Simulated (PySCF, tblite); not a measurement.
# BGeH₇OSi₂, a cluster model of a defect: infrared bands, NMR shifts, core binding energies, electronic excitations and K edges, part 3 of 3

tblite 0.8.0 and PySCF 2.14.0. Atoms count from 0, parts from 1. Earlier steps stand in the parts before.

### Step 6. Excited states and response: CAM-B3LYP/def2-SVPD

What the job is given:

```
{"job": {"kind": "uv", "xc": "CAM-B3LYP", "basis": "def2-SVPD", "nstates": 6, "ntriplets": 2, "ip": true}, "charge": 0, "multiplicity": 1}
Si     0.148782    -0.944184    -0.894728
O      1.674032    -0.382943    -0.894992
Ge     2.982108     0.419554    -0.079898
B     -1.286664    -1.160502     0.261839
Si    -2.618513     0.278687     0.235899
H      4.107804     0.321932    -1.062267
H      3.252427    -0.322560     1.197668
H      2.532880     1.828831     0.164518
H     -1.691559    -2.254839     0.442665
H     -3.606055     0.170333    -0.861432
H     -3.444928     0.412191     1.451330
H     -2.050315     1.633501     0.039399
```

Level: TDDFT CAM-B3LYP/def2-SVPD, vertical, gas phase, core orbitals frozen in the response.

Log:

```text
coarse grid: 47904 points
cycle   1  E = -2759.6479526572  dE = -2.630e-01  |g| = 8.101e-01  |ddm| = 4.292e+00
cycle   2  E = -2759.5454350884  dE =  1.025e-01  |g| = 1.135e+00  |ddm| = 2.082e+00
cycle   3  E = -2759.7700043485  dE = -2.246e-01  |g| = 1.415e-01  |ddm| = 1.103e+00
cycle   4  E = -2759.7743741665  dE = -4.370e-03  |g| = 4.234e-02  |ddm| = 2.692e-01
cycle   5  E = -2759.7750154755  dE = -6.413e-04  |g| = 1.015e-02  |ddm| = 1.222e-01
cycle   6  E = -2759.7750912388  dE = -7.576e-05  |g| = 4.638e-03  |ddm| = 5.146e-02
cycle   7  E = -2759.7751175009  dE = -2.626e-05  |g| = 2.820e-03  |ddm| = 2.843e-02
cycle   8  E = -2759.7751295756  dE = -1.207e-05  |g| = 7.303e-04  |ddm| = 2.751e-02
cycle   9  E = -2759.7751309398  dE = -1.364e-06  |g| = 2.195e-04  |ddm| = 1.045e-02
final grid: 96912 points
cycle  10  E = -2759.7751308220  dE = -9.609e-08  |g| = 2.135e-04  |ddm| = 3.612e-03
cycle  11  E = -2759.7751308432  dE = -2.119e-08  |g| = 2.594e-04  |ddm| = 1.406e-03
cycle  12  E = -2759.7751308593  dE = -1.619e-08  |g| = 5.919e-05  |ddm| = 3.070e-04
cycle  13  E = -2759.7751308658  dE = -6.430e-09  |g| = 3.617e-05  |ddm| = 3.862e-04
cycle  14  E = -2759.7751308693  dE = -3.505e-09  |g| = 1.176e-05  |ddm| = 4.929e-04
cycle  15  E = -2759.7751308694  dE = -1.623e-10  |g| = 3.355e-06  |ddm| = 9.186e-05
converged SCF energy = -2759.7751308694

Static polarisability (au): isotropic 117.480, principal 95.406 100.586 156.447

Singlet excitations
state   eV       nm        f      main configurations
  1   1.9034    651.4   0.02187   H->L 0.84, H->L+1 0.13
  2   2.6067    475.6   0.03705   H->L+1 0.84, H->L 0.11
  3   4.6448    266.9   0.01042   H-1->L 0.62, H->L+2 0.22
  4   5.0834    243.9   0.04369   H->L+2 0.48, H-1->L 0.22
  5   5.5382    223.9   0.09842   H->L+3 0.61, H->L+2 0.13, H->L+8 0.10
  6   5.8073    213.5   0.01769   H-2->L 0.54, H-1->L+1 0.20

Triplet excitations (Tamm-Dancoff, eV): 0.8699 1.6668
Vertical ionisation energy (delta-SCF) = 7.5260 eV
Vertical electron affinity (delta-SCF) = 1.0299 eV
```

Run time: 2 min. Hardware: 1 thread of Intel Xeon at 2.70GHz, shared host; peak memory 0.99 GiB.

Frontier orbitals and where they lie:

```csv
orbital,eV,atoms
HOMO−3,-10.69,"Si4 41 %, H9 31 %, H10 15 %"
HOMO−2,-10.38,"Si4 34 %, H11 22 %, H10 15 %"
HOMO−1,-9.87,"B3 35 %, Si4 30 %, Si0 9 %"
HOMO,-6.87,"Si0 45 %, B3 31 %, O1 11 %"
LUMO,-1.53,"Si0 38 %, B3 30 %, O1 10 %"
LUMO+1,-0.73,"Si0 44 %, B3 20 %, O1 16 %"
LUMO+2,0.64,"Ge2 43 %, H6 9 %, Si0 9 %"
```

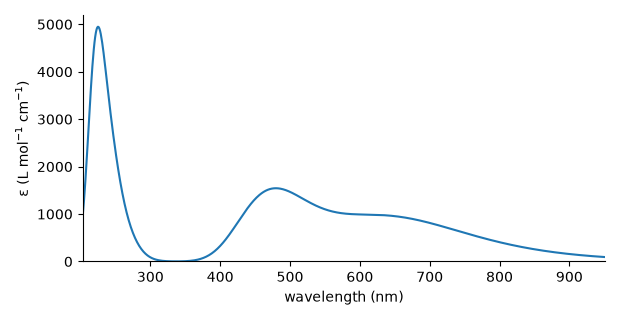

Absorption spectrum: each of the 6 states is a Gaussian band of 0.4 eV half-width at 1/e. Beyond the last state computed it falls off for lack of states.

Further results of this job:

```csv
property,computed
dipole moment (D),3.88
polarisability (Å³),17.41
HOMO–LUMO gap (eV),5.35
−ε(HOMO) (eV),6.87
```

### Step 7. K-edge absorption: BHandHLYP/def2-SVPD+aug-pcX-1+pcseg-1

The job, as its differences from that of step 6:

```diff
@@ -1,2 +1,2 @@
-{"job": {"kind": "uv", "xc": "CAM-B3LYP", "basis": "def2-SVPD", "nstates": 6, "ntriplets": 2, "ip": true}, "charge": 0, "multiplicity": 1}
+{"job": {"kind": "xas", "xc": "BHandHLYP", "basis": {"default": "aug-pcX-1", "H": "pcseg-1", "Si": "def2-SVPD", "Ge": "def2-SVPD"}}, "charge": 0, "multiplicity": 1}
 Si     0.148782    -0.944184    -0.894728
```

Level: core-valence-separated TDA BHandHLYP/aug-pcX-1 H:pcseg-1 Si:def2-SVPD Ge:def2-SVPD, K edges, non-relativistic, gas phase.

Log:

```text
coarse grid: 47904 points
cycle   1  E = -2759.5655495482  dE = -2.874e-01  |g| = 7.406e-01  |ddm| = 4.013e+00
cycle   2  E = -2759.5165988334  dE =  4.895e-02  |g| = 9.472e-01  |ddm| = 1.909e+00
cycle   3  E = -2759.6741966157  dE = -1.576e-01  |g| = 1.033e-01  |ddm| = 9.649e-01
cycle   4  E = -2759.6763456269  dE = -2.149e-03  |g| = 4.662e-02  |ddm| = 1.965e-01
cycle   5  E = -2759.6771131448  dE = -7.675e-04  |g| = 1.157e-02  |ddm| = 8.745e-02
cycle   6  E = -2759.6771866514  dE = -7.351e-05  |g| = 4.161e-03  |ddm| = 2.741e-02
cycle   7  E = -2759.6772082679  dE = -2.162e-05  |g| = 2.372e-03  |ddm| = 1.632e-02
cycle   8  E = -2759.6772160821  dE = -7.814e-06  |g| = 5.604e-04  |ddm| = 1.256e-02
final grid: 96912 points
cycle   9  E = -2759.6772344877  dE = -4.373e-07  |g| = 3.143e-04  |ddm| = 3.497e-03
cycle  10  E = -2759.6772346081  dE = -1.204e-07  |g| = 3.473e-04  |ddm| = 1.620e-03
cycle  11  E = -2759.6772346641  dE = -5.601e-08  |g| = 1.043e-04  |ddm| = 5.845e-04
cycle  12  E = -2759.6772346959  dE = -3.181e-08  |g| = 8.703e-05  |ddm| = 8.165e-04
cycle  13  E = -2759.6772347008  dE = -4.874e-09  |g| = 2.088e-05  |ddm| = 3.379e-04
cycle  14  E = -2759.6772347009  dE = -1.673e-10  |g| = 3.671e-06  |ddm| = 5.332e-05
converged SCF energy = -2759.6772347009

B K edge
   eV          f      from atoms
  184.785   0.07155   B3
  187.706   0.00303   B3
  189.867   0.01341   B3
  190.751   0.01035   B3
  191.121   0.00544   B3
  191.235   0.00096   B3
  191.480   0.02001   B3
  191.595   0.00551   B3

O K edge
   eV          f      from atoms
  530.752   0.01708   O1
  531.388   0.00715   O1
  532.855   0.02526   O1
  534.225   0.00610   O1
  534.603   0.01867   O1
  534.920   0.00501   O1
  534.984   0.00155   O1
  535.746   0.00095   O1
```

Run time: 23 s. Hardware: 1 thread of Intel Xeon at 2.70GHz, shared host; peak memory 0.96 GiB.

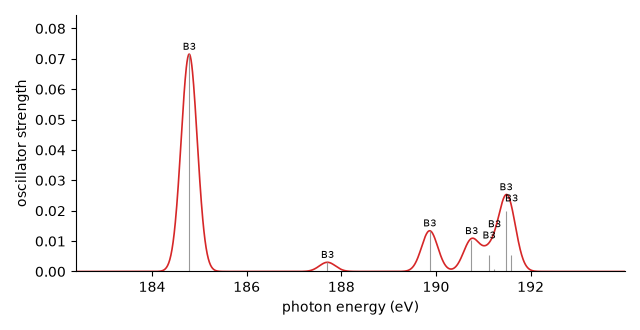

The B K edge. Lines are broadened to a width of 0.40 eV (Gaussian).

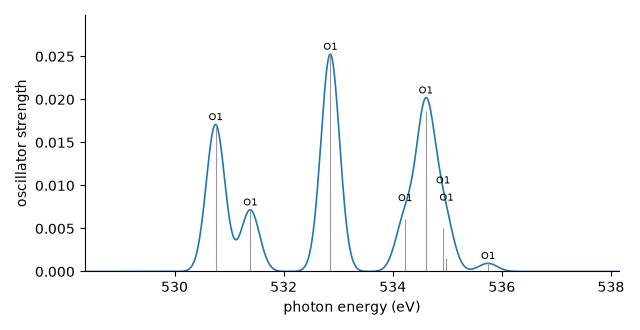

The O K edge. Lines are broadened to a width of 0.40 eV (Gaussian).

### Step 8. TDDFT and polarisability: LC-wPBE/def2-SVPD in acetonitrile

The job, as its differences from that of step 7:

```diff
@@ -1,2 +1,2 @@
-{"job": {"kind": "xas", "xc": "BHandHLYP", "basis": {"default": "aug-pcX-1", "H": "pcseg-1", "Si": "def2-SVPD", "Ge": "def2-SVPD"}}, "charge": 0, "multiplicity": 1}
+{"job": {"kind": "uv", "xc": "LC-wPBE", "basis": "def2-SVPD", "nstates": 1, "ntriplets": 2, "tda": true, "solvent": "acetonitrile"}, "charge": 0, "multiplicity": 1}
 Si     0.148782    -0.944184    -0.894728
```

Method: TDA LC-wPBE/def2-SVPD, vertical, IEF-PCM acetonitrile (non-equilibrium linear response), core orbitals frozen in the response.

Log:

```text
coarse grid: 47904 points
cycle   1  E = -2759.0478055844  dE = -2.989e-01  |g| = 7.790e-01  |ddm| = 4.331e+00
cycle   2  E = -2759.0331928307  dE =  1.461e-02  |g| = 8.999e-01  |ddm| = 1.576e+00
cycle   3  E = -2759.1621574347  dE = -1.290e-01  |g| = 9.111e-02  |ddm| = 7.147e-01
cycle   4  E = -2759.1643626243  dE = -2.205e-03  |g| = 4.803e-02  |ddm| = 2.157e-01
cycle   5  E = -2759.1650190804  dE = -6.565e-04  |g| = 9.891e-03  |ddm| = 1.037e-01
cycle   6  E = -2759.1651752209  dE = -1.561e-04  |g| = 5.843e-03  |ddm| = 6.017e-02
cycle   7  E = -2759.1652481271  dE = -7.291e-05  |g| = 3.104e-03  |ddm| = 3.993e-02
cycle   8  E = -2759.1652848294  dE = -3.670e-05  |g| = 1.656e-03  |ddm| = 3.665e-02
cycle   9  E = -2759.1652949296  dE = -1.010e-05  |g| = 5.441e-04  |ddm| = 2.403e-02
cycle  10  E = -2759.1652960318  dE = -1.102e-06  |g| = 1.920e-04  |ddm| = 9.800e-03
final grid: 96912 points
cycle  11  E = -2759.1652111034  dE = -8.108e-08  |g| = 4.434e-04  |ddm| = 2.297e-03
cycle  12  E = -2759.1652111153  dE = -1.195e-08  |g| = 5.446e-04  |ddm| = 1.171e-03
cycle  13  E = -2759.1652111737  dE = -5.839e-08  |g| = 6.933e-05  |ddm| = 4.536e-04
cycle  14  E = -2759.1652111940  dE = -2.028e-08  |g| = 2.740e-05  |ddm| = 1.025e-03
cycle  15  E = -2759.1652111914  dE =  2.656e-09  |g| = 1.550e-05  |ddm| = 3.197e-04
cycle  16  E = -2759.1652111921  dE = -7.426e-10  |g| = 6.388e-06  |ddm| = 1.644e-04
converged SCF energy = -2759.1652111921

Static polarisability (au): isotropic 164.837, principal 131.136 139.060 224.315

Singlet excitations
state   eV       nm        f      main configurations
  1   2.0644    600.6   0.04898   H->L 0.77, H->L+1 0.18

Triplet excitations (Tamm-Dancoff, eV): 0.7139 1.6505
```

Wall time 30 s (1 thread of Intel Xeon at 2.70GHz, shared host); peak memory 1.1 GiB.

In short: HOMO -8.15 eV, LUMO -0.55 eV; lowest singlet 2.06 eV.

### Step 9. Excited states and response: PBE/6-311G-star

The job, as its differences from that of step 8:

```diff
@@ -1,2 +1,2 @@
-{"job": {"kind": "uv", "xc": "LC-wPBE", "basis": "def2-SVPD", "nstates": 1, "ntriplets": 2, "tda": true, "solvent": "acetonitrile"}, "charge": 0, "multiplicity": 1}
+{"job": {"kind": "uv", "xc": "PBE", "basis": "6-311G-star", "nstates": 3, "ntriplets": 0, "tda": false, "scf": {"max_cycle": 55}}, "charge": 0, "multiplicity": 1}
 Si     0.148782    -0.944184    -0.894728
```

Method: PBE/6-311G-star.

Log:

```text
KeyError: 'Basis set 6-311G-star does not exist'
```

It took 0.01 s on 1 thread of Intel Xeon at 2.70GHz, shared host.

**What went wrong.** The input was refused with the message shown. Cure: check the setting that the message names.

### Step 10. Comparing the runs: electronic excitations

Excitations and ground-state properties, with basis size and wall time:

```csv
run,lowest singlet (eV),brightest (eV),f,gap (eV),α (Å³),μ (D),functions,time
CAM-B3LYP/def2-SVPD,1.90,5.54,0.098,5.35,17.41,3.88,185,2 min
LC-wPBE/def2-SVPD in acetonitrile,2.06,2.06,0.049,7.60,24.43,4.91,185,30 s
```

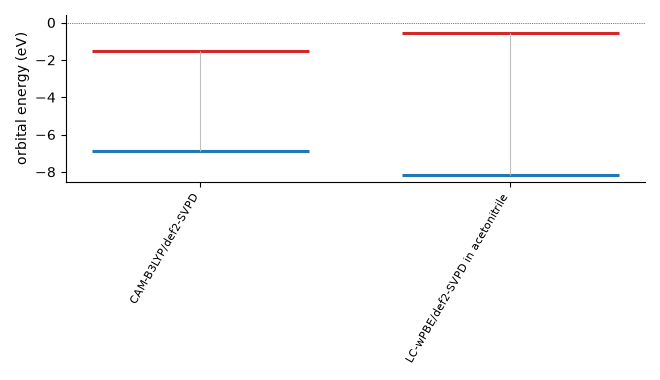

HOMO (blue) and LUMO (red) run by run.

### Step 11. Outcome

What follows sums up all 3 parts.

| quantity | value |
| --- | --- |
| strongest single infrared mode (GFN2-xTB) | 742 cm⁻¹ |
| $^{1}$H shifts against TMS (PBE0/pcSseg-1) | 5.90, 5.57, 5.46, 5.42, 4.58, 3.90, 3.81 ppm |
| $^{29}$Si shifts against TMS (PBE0/pcSseg-1) | 438.7, -114.4 ppm |
| $^{17}$O shifts against H2O (PBE0/pcSseg-1) | 175.9 ppm |
| $^{73}$Ge shifts against GeMe4 (PBE0/pcSseg-1) | -62 ppm |
| $^{11}$B shifts against BF3·OEt2 (PBE0/pcSseg-1) | 14.2 ppm |
| surface potential, least and greatest | -0.74 V and 2.09 V |
| Si2p binding energies, SCAN/pcX-2 | Si0 107.36, Si4 105.99 eV |
| lowest singlet (CAM-B3LYP/def2-SVPD) | 1.90 eV (651 nm), f = 0.022 |
| brightest single state of those computed | state 5, 5.54 eV, f = 0.098 |
| lowest triplet | 0.87 eV |
| vertical ionisation energy (ΔSCF) | 7.53 eV |
| B K edge | first line 184.78 eV, strongest 184.78 eV (f = 0.072) |
| O K edge | first line 530.75 eV, strongest 532.86 eV (f = 0.025) |
| range of the lowest singlet | 1.90 to 2.06 eV |
| runs | 8, of which 1 failed and 0 ended on unsound input |

**Reading.** No mode is imaginary at GFN2-xTB; the softest lies at 21 cm⁻¹. At PBE0/pcSseg-1: The widest tensor belongs to Si0: span 860 ppm, with a paramagnetic part of -971 ppm. At PBE0/pcSseg-1, counted by nearest atom on the grid, the HOMO lies on Si0 48 %; B3 33 %, the LUMO on Si0 37 %; B3 32 %. The Si2p levels kept as sound span 1.37 eV, from Si4 (silicon bonded to B, 3 H) up to Si0 (silicon bonded to B, O). The lowest singlet, at 1.90 eV, is HOMO→LUMO 0.84, HOMO→LUMO+1 0.13 and is weak; of the 6 states computed, the strongest absorption comes from state 5 at 5.54 eV. State 1 absorbs in the visible (651 nm). The lowest triplet lies 1.03 eV below the lowest singlet (triplets in Tamm-Dancoff, singlets in full TDDFT). Absolute edge energies from this method are off by several eV; spacings are better. The lowest singlet runs from 1.90 eV (CAM-B3LYP/def2-SVPD) to 2.06 eV (LC-wPBE/def2-SVPD in acetonitrile), while the orbital gap spans 5.35 to 7.60 eV. The lowest state need not be the same one in every run. The runs solved for a few states only, so the brightest column depends on that window. Spin-orbit coupling is left out, which matters for shieldings and couplings at and beside the heavy atoms. A capped cluster stands for the solid here, so long-range fields and strain are missing, and bands or shifts of the capping hydrogens have no counterpart in it.
